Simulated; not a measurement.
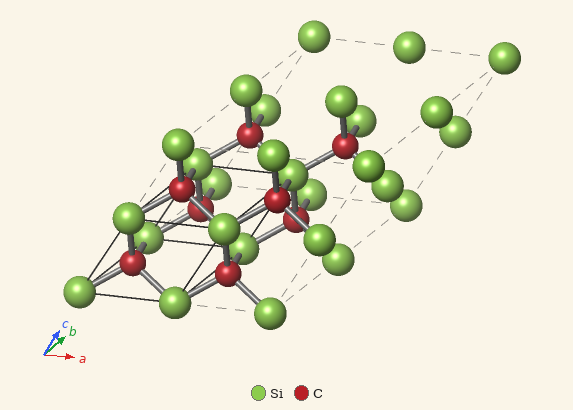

We look at a ball-and-stick model of the crystal from a general direction. A block of 2×2×2 cells is shown, with one simulation cell in solid outline.

Input deck:
```yaml
crystal:
  lattice:
    - [0.0, 2.2216133981, 2.1493611453]
    - [2.2216133981, 0.0, 2.1493611453]
    - [2.2216133981, 2.2216133981, 0.0]
  atoms:
    - { symbol: Si, position: [0.0, 0.0, 0.0] }
    - { symbol: C, position: [0.25, 0.25, 0.25] }
kpoints:
  mp_grid: { grid: [8, 8, 8] }
hamiltonian:
  xc: r2scan
scf:
  occupations: { method: fixed }
dielectric: {}
```
Run as:
```sh
dft run input.yaml --threads 2 --pin off --max-ram 20275MiB --backend cpu --events-out ev --progress --plain --runs-dir out
```

The calculation used DFT, r2SCAN, plane waves, PAW, with a cutoff energy of 500 eV, an 8×8×8 k-point grid, no spin polarisation.

> Metal or not?

A semiconductor at this level, with a gap of 1.39 eV, indirect; the smallest direct gap is 4.97 eV.

> How large is ε∞?

ε∞ averages 6.6.

The cell started as a structure type filled with these elements by a generator (whether the compound takes this form wasn't checked). The cell was then strained or its atoms displaced on purpose. The program was used for an electronic-structure calculation on it.

Time and hardware: the run behind this (2 atoms in its input) took 25 s on 2 threads of AMD EPYC 7R13 (Zen 3), with a peak memory of 0.83 GiB. The host was shared with other jobs. The program was a development build.
